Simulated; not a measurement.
**Ligand exchange: C3H8MgO + BH2I → C2H6MgO + BH(CH3)I**

Species: C3H8MgO `C[CH2][Mg][O]C`, singlet; BH2I `BI`, singlet; C2H6MgO `C[O][Mg][CH3]`, singlet; BH(CH3)I, singlet. The partners trade CH3 for H: C–CH3 and B–H bonds give way to C–H and B–CH3.

Shapes, held fixed at every level: PBE0-D4/def2-TZVP. Programs: an electronic-structure code. Electronic energies: no zero-point or thermal term.

| level | kind | ΔE (kJ/mol) | less CCSD(T)/def2-TZVPP |
| --- | --- | --- | --- |
| HF/def2-TZVPP | Hartree–Fock | -75.5 | +1.4 |
| PBE-D4/def2-TZVPP | GGA | -82.6 | -5.7 |
| BHLYP-D4/def2-TZVPP | global hybrid | -81.2 | -4.3 |
| wB97X-V/def2-TZVPP | range-separated hybrid | -79.9 | -3.0 |
| MP2/def2-TZVPP | perturbation theory | -80.2 | -3.3 |
| CCSD/def2-SVP | coupled cluster or CI | -70.5 | +6.4 |
| CCSD/def2-TZVPP | coupled cluster or CI | -76.8 | +0.1 |
| CCSD(T)/def2-TZVPP | coupled cluster or CI | -76.9 | 0.0 |

The highest level, CCSD(T)/def2-TZVPP, gives ΔE = -76.9 kJ/mol; the levels span -82.6 to -70.5. The column of differences is taken from that level and isn't an error. No measured value is set beside it here. For atoms past krypton def2 sets carry core potentials with scalar relativity. Outer-core shells of I, Mg are correlated in most correlated rows, in sets that cover them unevenly.

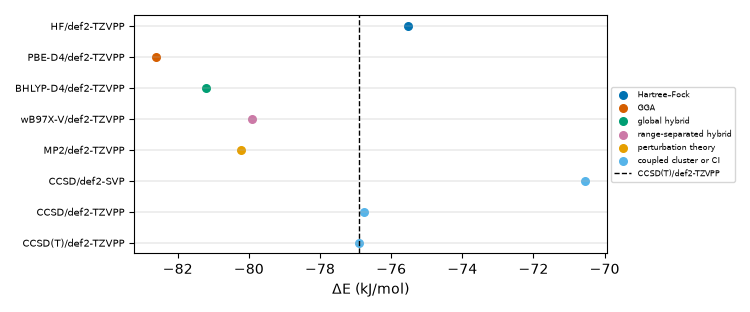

The values of the table, level by level.

Run times: 22 timed runs behind this (inputs of 4 to 13 atoms) took 0.45 s to 5.1 min of wall time each (median 3.1 s), on 2 to 4 threads of Arm Neoverse V1 or Arm Neoverse V2 (where recorded). Among them: PBE-D4/def2-TZVPP single point (4 runs), 0.6 to 2.8 s each; CCSD(T)/def2-TZVPP single point (4 runs), 2.2 s to 5.1 min each. Each time covers all that its run computed. Some hosts were shared with other jobs. The program was a development build.
